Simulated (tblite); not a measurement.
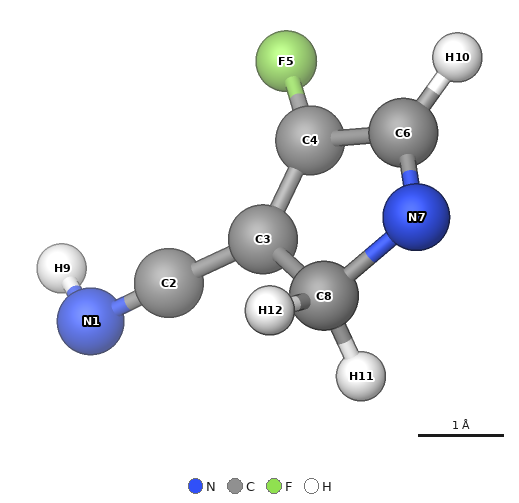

**Figure 1.** The input geometry (ball-and-stick view, seen at a tilt; atoms are numbered from 1 in the order of the input).

# Run report: C₅H₄FN₂, geometry relaxation

System: C₅H₄FN₂, multiplicity 2.
Method: GFN2-xTB geometry optimisation, gas phase (tblite 0.8.0).

It belongs to a series of runs on one base structure; here: H added to N.

The input:
```
{"job": {"kind": "relax", "xc": "GFN2-xTB", "basis": "xTB"}, "charge": 0, "multiplicity": 2}
N      2.844000    -0.074100    -0.609100
C      1.683300    -0.045500    -0.382100
C      0.314400    -0.040200    -0.100200
C     -0.277800     0.654900     0.859600
F      0.231400     1.454100     1.805700
C     -1.693800     0.344000     0.739600
N     -2.027900    -0.460400    -0.222300
C     -0.720100    -0.788100    -0.868200
H      3.375300     0.515300     0.041800
H     -2.406400     0.796400     1.449600
H     -0.559800    -1.875100    -0.820900
H     -0.761300    -0.482100    -1.919500
```

The first line tells a small driver script what to run in tblite; the rest is the geometry in Å.

Hardware: 1 CPU thread, shared host.

Run as:
```bash
OMP_NUM_THREADS=1 python <driver script> task.json out
```

Log:
```
step      E/eV     max force
  0    -630.49480    5.865
  1    -630.54741   10.221
  2    -631.03646    1.037
  3    -631.08294    1.002
  4    -631.15564    0.903
  5    -631.22090    0.935
  6    -631.30056    1.005
  7    -631.35020    0.661
  8    -631.39119    0.726
  9    -631.40313    1.060
 10    -631.41307    0.456
 11    -631.42237    0.519
 12    -631.45020    0.899
 13    -631.42334    2.264
 14    -631.51855    1.070
 15    -631.56803    1.015
 16    -631.41005    2.909
 17    -631.63693    0.766
 18    -631.66482    0.599
 19    -631.69972    0.847
 20    -631.71425    0.497
 21    -631.73012    0.301
 22    -631.74160    0.288
 23    -631.75568    0.371
 24    -631.76273    0.396
 25    -631.76691    0.218
 26    -631.76963    0.168
 27    -631.77273    0.204
 28    -631.77627    0.266
 29    -631.77949    0.300
 30    -631.78202    0.143
 31    -631.78449    0.148
 32    -631.78776    0.196
 33    -631.79203    0.221
 34    -631.79550    0.190
 35    -631.79790    0.145
 36    -631.80001    0.138
 37    -631.80160    0.145
 38    -631.80265    0.134
 39    -631.80337    0.100
 40    -631.80397    0.075
 41    -631.80467    0.108
 42    -631.80543    0.096
 43    -631.80606    0.082
 44    -631.80647    0.054
 45    -631.80678    0.056
 46    -631.80701    0.061
 47    -631.80726    0.078
 48    -631.80752    0.064
 49    -631.80774    0.042
 50    -631.80792    0.039
 51    -631.80805    0.041
 52    -631.80814    0.034
 53    -631.80821    0.024
 54    -631.80826    0.021
 55    -631.80830    0.032
 56    -631.80834    0.022
 57    -631.80836    0.014
 58    -631.80837    0.013
 59    -631.80838    0.016
 60    -631.80839    0.025
 61    -631.80841    0.015
 62    -631.80841    0.008
```

Trajectory as extended XYZ (Å, eV, eV/Å), 18 of the 63 frames kept, from step=0 to step=62:
```
12
Properties=species:S:1:pos:R:3:forces:R:3 step=0 energy=-630.49480
N     2.8440   -0.0741   -0.6091    3.1460   0.9030   0.4880
C     1.6833   -0.0455   -0.3821   -5.7970  -0.1970   0.8680
C     0.3144   -0.0402   -0.1002    4.6020  -1.3690  -2.6780
C    -0.2778    0.6549    0.8596   -3.2310   0.8650   1.7810
F     0.2314    1.4541    1.8057    0.1250  -0.0400  -0.1240
C    -1.6938    0.3440    0.7396   -0.3100   0.8030   0.9740
N    -2.0279   -0.4604   -0.2223    2.2120   0.3580   0.1550
C    -0.7201   -0.7881   -0.8682   -1.6990  -0.3930  -0.0440
H     3.3753    0.5153    0.0418    0.8070  -0.5550  -0.7510
H    -2.4064    0.7964    1.4496    0.2570  -0.4490  -0.6350
H    -0.5598   -1.8751   -0.8209   -0.1020   0.1830  -0.0970
H    -0.7613   -0.4821   -1.9195   -0.0110  -0.1090   0.0630
12
Properties=species:S:1:pos:R:3:forces:R:3 step=4 energy=-631.15564
N     2.8261   -0.0298   -0.5576    0.1880   0.2350   0.1630
C     1.6381   -0.0423   -0.3641    0.2600   0.1980   0.2390
C     0.3613   -0.0548   -0.1350   -0.6680  -0.3770  -0.3670
C    -0.3247    0.6473    0.8670   -0.2130   0.3960   0.5630
F     0.2320    1.4487    1.7952    0.0750  -0.0640  -0.1240
C    -1.6905    0.3688    0.7668    0.0460  -0.0210  -0.0220
N    -1.9609   -0.4471   -0.2113   -0.3690  -0.0400   0.0350
C    -0.7581   -0.7977   -0.8721    0.2130   0.0240   0.0120
H     3.4535    0.4916    0.0029    0.8600  -0.1250  -0.2450
H    -2.4275    0.7820    1.4332   -0.0960  -0.1050  -0.1380
H    -0.5755   -1.8761   -0.8290   -0.1540  -0.0520  -0.0610
H    -0.7727   -0.4915   -1.9222   -0.1420  -0.0670  -0.0540
12
Properties=species:S:1:pos:R:3:forces:R:3 step=7 energy=-631.35020
N     2.8057    0.0781   -0.4458    0.1270   0.2520   0.0330
C     1.6227   -0.0075   -0.3018    0.6540   0.0780   0.0540
C     0.3231   -0.0696   -0.1589    0.4930   0.2140   0.3100
C    -0.3308    0.6441    0.8772   -0.2530   0.0960   0.0320
F     0.2490    1.4422    1.7754    0.2830   0.1950   0.1930
C    -1.6901    0.3806    0.7812   -0.4320  -0.3190  -0.2450
N    -1.9644   -0.4418   -0.1945   -0.5200  -0.1920  -0.2360
C    -0.7610   -0.8047   -0.8800   -0.3550  -0.0600   0.0090
H     3.6672    0.4277   -0.0986   -0.0480  -0.2810  -0.1870
H    -2.4843    0.7564    1.4052    0.1800   0.0210  -0.0050
H    -0.6222   -1.8913   -0.8492   -0.0400  -0.0070   0.0160
H    -0.8136   -0.5148   -1.9362   -0.0880   0.0040   0.0260
12
Properties=species:S:1:pos:R:3:forces:R:3 step=11 energy=-631.42237
N     2.8208    0.1523   -0.4073    0.2840   0.3640  -0.2370
C     1.6489    0.0087   -0.2679   -0.1690  -0.1270   0.0830
C     0.3369   -0.0601   -0.1404   -0.0380  -0.0560   0.0150
C    -0.3525    0.6494    0.8798   -0.0600  -0.0130  -0.0670
F     0.2652    1.4468    1.7745   -0.2280  -0.0620  -0.0410
C    -1.7181    0.3619    0.7680    0.0060   0.0340   0.0070
N    -1.9957   -0.4552   -0.2094    0.1010   0.0220   0.0060
C    -0.7787   -0.8068   -0.8769    0.2130   0.0250   0.0320
H     3.7543    0.3704   -0.1544   -0.1840  -0.3220   0.0020
H    -2.4972    0.7501    1.3978    0.0080   0.0230   0.0420
H    -0.6448   -1.8957   -0.8538    0.0340   0.0550   0.0660
H    -0.8381   -0.5223   -1.9359    0.0330   0.0580   0.0940
12
Properties=species:S:1:pos:R:3:forces:R:3 step=15 energy=-631.56803
N     2.8077    0.2722   -0.4990    0.3230   0.7720  -0.5740
C     1.6809   -0.0217   -0.2403   -0.3000  -0.1350   0.2820
C     0.3691   -0.0572   -0.1058   -0.5430  -0.2730  -0.4100
C    -0.3796    0.6482    0.8536    0.1900   0.1700   0.3700
F     0.1940    1.4315    1.7661    0.1000   0.4200   0.4600
C    -1.7415    0.3531    0.7542    0.2380   0.1170  -0.0260
N    -1.9742   -0.4641   -0.2309   -0.4490  -0.0250   0.2450
C    -0.7380   -0.7966   -0.8570   -0.0490  -0.1560  -0.0840
H     3.7394    0.2519   -0.1519    0.0400  -0.5580   0.2120
H    -2.4896    0.7622    1.4160   -0.0280  -0.1570  -0.2470
H    -0.6351   -1.8789   -0.8294    0.1840  -0.2410  -0.0330
H    -0.8319   -0.5013   -1.9016    0.2940   0.0660  -0.1930
12
Properties=species:S:1:pos:R:3:forces:R:3 step=18 energy=-631.66482
N     2.8002    0.3318   -0.5343    0.2480   0.3530  -0.0340
C     1.6926   -0.0268   -0.2264   -0.1810   0.0540  -0.0140
C     0.3695   -0.0605   -0.1063   -0.1920   0.0380  -0.0800
C    -0.3773    0.6518    0.8585    0.1970   0.0180   0.2080
F     0.1736    1.4432    1.7809    0.1040   0.2820   0.2820
C    -1.7410    0.3547    0.7492    0.2120   0.0530  -0.0060
N    -1.9786   -0.4683   -0.2287   -0.1230   0.0010   0.1830
C    -0.7335   -0.8008   -0.8542   -0.1390  -0.1220  -0.0630
H     3.7288    0.1919   -0.1532   -0.4560  -0.3830  -0.0600
H    -2.4904    0.7591    1.4104   -0.0610  -0.1110  -0.2150
H    -0.6249   -1.8837   -0.8237    0.1420  -0.1670  -0.0740
H    -0.8177   -0.4930   -1.8981    0.2500  -0.0160  -0.1260
12
Properties=species:S:1:pos:R:3:forces:R:3 step=22 energy=-631.74160
N     2.7786    0.3781   -0.5518    0.0720   0.1340  -0.0160
C     1.6771   -0.0060   -0.2468   -0.2640   0.0670  -0.0930
C     0.3581   -0.0507   -0.1065    0.0980   0.0440   0.1040
C    -0.3548    0.6578    0.8901   -0.0980   0.0140   0.0050
F     0.1721    1.4768    1.8137    0.0440  -0.0750  -0.1110
C    -1.7171    0.3609    0.7528   -0.1410  -0.0260   0.1270
N    -1.9725   -0.4710   -0.2094    0.1290  -0.0830  -0.1490
C    -0.7377   -0.8131   -0.8540    0.1900   0.0830   0.0750
H     3.6676    0.1168   -0.1571    0.0010  -0.2260  -0.0290
H    -2.4997    0.7465    1.3797   -0.0430   0.0390   0.0070
H    -0.5978   -1.9007   -0.8322    0.0140   0.1110  -0.0090
H    -0.7727   -0.4960   -1.9045   -0.0040  -0.0810   0.0890
12
Properties=species:S:1:pos:R:3:forces:R:3 step=26 energy=-631.76963
N     2.7773    0.4215   -0.5436    0.0860  -0.1370  -0.0460
C     1.6659    0.0369   -0.2726   -0.0220   0.1340   0.0490
C     0.3601   -0.0360   -0.0833   -0.0260   0.0240  -0.0590
C    -0.3703    0.6609    0.9077    0.0280  -0.0380  -0.0070
F     0.1735    1.4835    1.8141   -0.0660  -0.0020   0.0240
C    -1.7285    0.3468    0.7596   -0.0120   0.0580   0.0400
N    -1.9556   -0.4810   -0.2156   -0.0580  -0.0070   0.0230
C    -0.7094   -0.8062   -0.8409   -0.0670  -0.0100  -0.0450
H     3.6383    0.0275   -0.1920    0.0280  -0.0290  -0.0360
H    -2.5212    0.7456    1.3659   -0.0440  -0.0450   0.0000
H    -0.5784   -1.8920   -0.8330    0.1230  -0.0090   0.1020
H    -0.7505   -0.5082   -1.8924    0.0300   0.0620  -0.0450
12
Properties=species:S:1:pos:R:3:forces:R:3 step=29 energy=-631.77949
N     2.7907    0.4130   -0.5574   -0.2800  -0.1050  -0.0180
C     1.6635    0.0777   -0.2758    0.0650  -0.0130  -0.0570
C     0.3586   -0.0249   -0.0828    0.0760   0.1870   0.0510
C    -0.3805    0.6570    0.9128    0.0200   0.0480   0.0040
F     0.1618    1.4830    1.8167   -0.0720   0.0200   0.0660
C    -1.7391    0.3432    0.7634    0.0160   0.0000  -0.0200
N    -1.9587   -0.4851   -0.2153    0.0690  -0.0130  -0.0280
C    -0.7052   -0.8018   -0.8410   -0.0550   0.0170   0.0180
H     3.6324   -0.0169   -0.2088    0.1160  -0.0480   0.0170
H    -2.5391    0.7400    1.3661    0.0420  -0.0880  -0.0390
H    -0.5454   -1.8841   -0.8110    0.0220   0.0170   0.0110
H    -0.7379   -0.5018   -1.8930   -0.0200  -0.0220  -0.0040
12
Properties=species:S:1:pos:R:3:forces:R:3 step=33 energy=-631.79203
N     2.7919    0.3691   -0.5988    0.2200   0.0130  -0.0080
C     1.6545    0.1136   -0.2938    0.0210  -0.1160   0.0690
C     0.3578    0.0277   -0.0784   -0.1390  -0.0900  -0.0760
C    -0.3941    0.6744    0.9227   -0.0510   0.1400   0.0090
F     0.1203    1.4931    1.8471   -0.0310   0.0670   0.0790
C    -1.7445    0.3353    0.7606   -0.0060  -0.0140   0.0250
N    -1.9468   -0.4928   -0.2206   -0.0310  -0.0010   0.0210
C    -0.6909   -0.7858   -0.8354    0.1620   0.0430  -0.0100
H     3.6153   -0.0844   -0.2238   -0.0270   0.0060  -0.0900
H    -2.5501    0.7103    1.3623   -0.0760  -0.0340   0.0460
H    -0.4905   -1.8619   -0.7772   -0.0270   0.0500  -0.0520
H    -0.7217   -0.4991   -1.8907   -0.0150  -0.0650  -0.0140
12
Properties=species:S:1:pos:R:3:forces:R:3 step=36 energy=-631.80001
N     2.8005    0.3438   -0.6135   -0.0040  -0.0220   0.0590
C     1.6595    0.1154   -0.2897    0.0300  -0.0310   0.0690
C     0.3555    0.0592   -0.0793    0.1200   0.0310   0.0610
C    -0.4079    0.7017    0.9230    0.0330  -0.0250  -0.0680
F     0.0884    1.5053    1.8733   -0.0380   0.0180  -0.0490
C    -1.7513    0.3295    0.7605   -0.0060   0.0490   0.0450
N    -1.9391   -0.4975   -0.2236    0.0300   0.0180   0.0490
C    -0.6734   -0.7706   -0.8336   -0.0950  -0.0080  -0.0230
H     3.6246   -0.1206   -0.2510   -0.1010   0.0130  -0.0850
H    -2.5651    0.6833    1.3654   -0.0540  -0.0270   0.0290
H    -0.4681   -1.8429   -0.7652    0.0350  -0.0230  -0.0310
H    -0.7225   -0.5075   -1.8925    0.0520   0.0070  -0.0570
12
Properties=species:S:1:pos:R:3:forces:R:3 step=40 energy=-631.80397
N     2.8019    0.3412   -0.6137   -0.0280  -0.0240   0.0010
C     1.6641    0.1171   -0.2771   -0.0080  -0.0070   0.0340
C     0.3601    0.0728   -0.0726   -0.0650  -0.0340  -0.0140
C    -0.4132    0.7125    0.9220   -0.0210  -0.0070   0.0440
F     0.0699    1.5175    1.8769    0.0090   0.0470  -0.0280
C    -1.7552    0.3310    0.7650    0.0040  -0.0270  -0.0340
N    -1.9332   -0.4990   -0.2190   -0.0130  -0.0120  -0.0310
C    -0.6694   -0.7641   -0.8331    0.0470   0.0060   0.0100
H     3.6191   -0.1505   -0.2804    0.0110   0.0020  -0.0260
H    -2.5806    0.6666    1.3681    0.0470  -0.0080   0.0020
H    -0.4512   -1.8358   -0.7650    0.0030   0.0220  -0.0010
H    -0.7111   -0.5099   -1.8971    0.0160   0.0400   0.0440
12
Properties=species:S:1:pos:R:3:forces:R:3 step=44 energy=-631.80647
N     2.7954    0.3261   -0.6198    0.0390  -0.0040  -0.0290
C     1.6628    0.1185   -0.2588   -0.0460  -0.0240  -0.0150
C     0.3574    0.0866   -0.0632    0.0120  -0.0100   0.0320
C    -0.4233    0.7183    0.9284   -0.0070   0.0070   0.0060
F     0.0491    1.5408    1.8733   -0.0070   0.0290  -0.0010
C    -1.7601    0.3251    0.7616   -0.0050  -0.0160   0.0330
N    -1.9284   -0.5043   -0.2245    0.0040   0.0010   0.0100
C    -0.6580   -0.7560   -0.8299    0.0030  -0.0080  -0.0080
H     3.6121   -0.1824   -0.3134    0.0310   0.0080   0.0080
H    -2.5829    0.6477    1.3723   -0.0340   0.0150  -0.0020
H    -0.4283   -1.8235   -0.7607   -0.0030  -0.0320  -0.0160
H    -0.6946   -0.4977   -1.8914    0.0130   0.0340  -0.0180
12
Properties=species:S:1:pos:R:3:forces:R:3 step=47 energy=-631.80726
N     2.7940    0.3270   -0.6169   -0.0560  -0.0250  -0.0020
C     1.6625    0.1079   -0.2551    0.0670   0.0210  -0.0350
C     0.3570    0.0780   -0.0594    0.0220   0.0000   0.0120
C    -0.4224    0.7165    0.9295    0.0070  -0.0100   0.0010
F     0.0519    1.5475    1.8667   -0.0190  -0.0010  -0.0110
C    -1.7597    0.3235    0.7642   -0.0060   0.0070   0.0020
N    -1.9294   -0.5038   -0.2238    0.0050  -0.0100   0.0170
C    -0.6594   -0.7587   -0.8313   -0.0170   0.0000   0.0200
H     3.6182   -0.1708   -0.3132    0.0150   0.0000   0.0100
H    -2.5825    0.6513    1.3733   -0.0180  -0.0030  -0.0150
H    -0.4355   -1.8290   -0.7684   -0.0070   0.0130  -0.0250
H    -0.6936   -0.4900   -1.8917    0.0080   0.0080   0.0260
12
Properties=species:S:1:pos:R:3:forces:R:3 step=51 energy=-631.80805
N     2.7934    0.3128   -0.6291    0.0400   0.0030  -0.0100
C     1.6637    0.1091   -0.2562   -0.0280   0.0100   0.0270
C     0.3595    0.0814   -0.0507   -0.0060  -0.0050  -0.0010
C    -0.4264    0.7187    0.9336   -0.0010   0.0100  -0.0040
F     0.0369    1.5618    1.8650    0.0030  -0.0010   0.0080
C    -1.7625    0.3203    0.7665    0.0070   0.0090  -0.0100
N    -1.9262   -0.5086   -0.2210    0.0010  -0.0120   0.0090
C    -0.6549   -0.7557   -0.8266    0.0100  -0.0050   0.0050
H     3.6180   -0.1830   -0.3213   -0.0080   0.0000  -0.0060
H    -2.5902    0.6448    1.3716    0.0060  -0.0020  -0.0130
H    -0.4266   -1.8247   -0.7732   -0.0080  -0.0100  -0.0170
H    -0.6834   -0.4774   -1.8846   -0.0150   0.0040   0.0120
12
Properties=species:S:1:pos:R:3:forces:R:3 step=55 energy=-631.80830
N     2.7941    0.3143   -0.6287   -0.0300  -0.0070   0.0100
C     1.6647    0.1093   -0.2534    0.0230   0.0030  -0.0070
C     0.3603    0.0773   -0.0483    0.0030   0.0030   0.0000
C    -0.4257    0.7190    0.9333   -0.0010   0.0050  -0.0040
F     0.0382    1.5634    1.8635    0.0000  -0.0040   0.0020
C    -1.7617    0.3216    0.7657   -0.0030  -0.0030   0.0010
N    -1.9257   -0.5115   -0.2180    0.0080  -0.0040   0.0000
C    -0.6549   -0.7582   -0.8248    0.0010  -0.0060  -0.0040
H     3.6196   -0.1802   -0.3216   -0.0030  -0.0010   0.0000
H    -2.5906    0.6466    1.3681   -0.0010   0.0100   0.0020
H    -0.4313   -1.8285   -0.7810    0.0120  -0.0060   0.0020
H    -0.6859   -0.4738   -1.8808   -0.0090   0.0100  -0.0030
12
Properties=species:S:1:pos:R:3:forces:R:3 step=58 energy=-631.80837
N     2.7936    0.3116   -0.6308    0.0070   0.0020   0.0010
C     1.6648    0.1109   -0.2527   -0.0070  -0.0060   0.0010
C     0.3607    0.0792   -0.0470   -0.0050  -0.0020  -0.0040
C    -0.4269    0.7209    0.9333    0.0000   0.0000  -0.0010
F     0.0355    1.5648    1.8646    0.0010   0.0000   0.0000
C    -1.7623    0.3211    0.7655    0.0000  -0.0020   0.0010
N    -1.9240   -0.5135   -0.2173   -0.0050  -0.0050   0.0050
C    -0.6531   -0.7583   -0.8243   -0.0020   0.0030   0.0020
H     3.6181   -0.1841   -0.3236    0.0010   0.0000   0.0000
H    -2.5916    0.6462    1.3674    0.0010   0.0050  -0.0030
H    -0.4275   -1.8285   -0.7813    0.0090   0.0080  -0.0040
H    -0.6862   -0.4710   -1.8797   -0.0010  -0.0020   0.0020
12
Properties=species:S:1:pos:R:3:forces:R:3 step=62 energy=-631.80841
N     2.7933    0.3111   -0.6303    0.0060   0.0020  -0.0020
C     1.6645    0.1098   -0.2523   -0.0070  -0.0030   0.0010
C     0.3603    0.0791   -0.0471    0.0030   0.0060   0.0010
C    -0.4272    0.7215    0.9327    0.0000  -0.0040   0.0020
F     0.0353    1.5649    1.8645    0.0000   0.0010  -0.0030
C    -1.7624    0.3206    0.7658   -0.0010   0.0030   0.0000
N    -1.9240   -0.5160   -0.2154    0.0010   0.0010   0.0000
C    -0.6532   -0.7584   -0.8238   -0.0010   0.0000   0.0000
H     3.6182   -0.1846   -0.3241    0.0010  -0.0010   0.0020
H    -2.5918    0.6483    1.3661    0.0000  -0.0020   0.0010
H    -0.4240   -1.8277   -0.7834    0.0010  -0.0030  -0.0020
H    -0.6879   -0.4694   -1.8787   -0.0030   0.0000  -0.0010
```

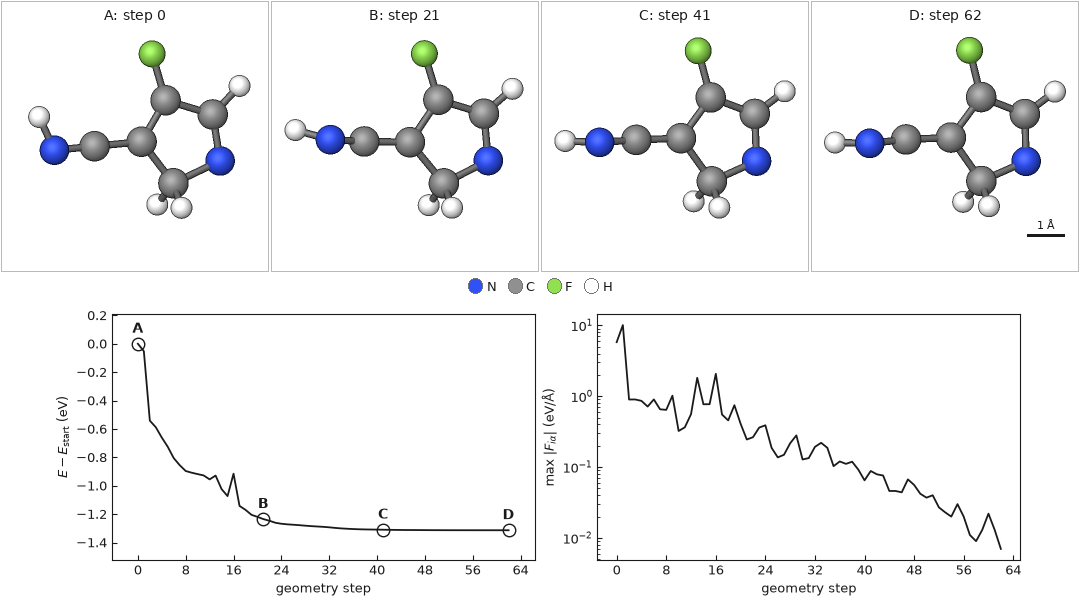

**Figure 2.** Frames of the relaxation (ball-and-stick view, seen at a tilt) above the curves, on which the letters mark them (steps are counted from 0).

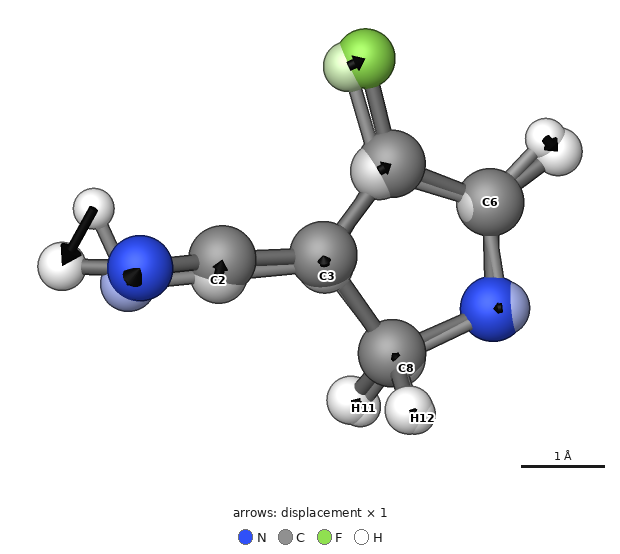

**Figure 3.** Start (faint) and end (solid) with the displacements as black arrows, at true length (ball-and-stick view, seen at a tilt). The two geometries are laid on each other by the best rigid fit. After 62 geometry steps the energy has fallen by 1.314 eV. The largest force component goes from 5.8 to 0.007 eV/Å. The atom that moves furthest after the best rigid fit is H9 (0.85 Å). By element the largest moves are H 0.85 Å, N 0.37 Å, F 0.23 Å, C 0.19 Å. Among the contacts that change: C3–C4 1.325 → 1.412 Å, C2–C3 1.398 → 1.321 Å, N7–C8 1.495 → 1.430 Å, C4–C6 1.455 → 1.404 Å. Among the angles that change: C2–N1–H9 111.9° → 125.9°, N1–C2–C3 178.7° → 167.4°, C4–C6–H10 119.2° → 125.5°. (Atoms are counted from 1 in the order of the input.)

Key numbers:

```csv
quantity,value
outcome,converged
total energy,−631.8084 eV
peak memory,0.18 GiB
```

The GFN2-xTB geometry optimisation behind this (12 atoms in its input) took 0.48 s of wall time on one thread of Arm Neoverse N1. The machine was shared, so the time is rough.
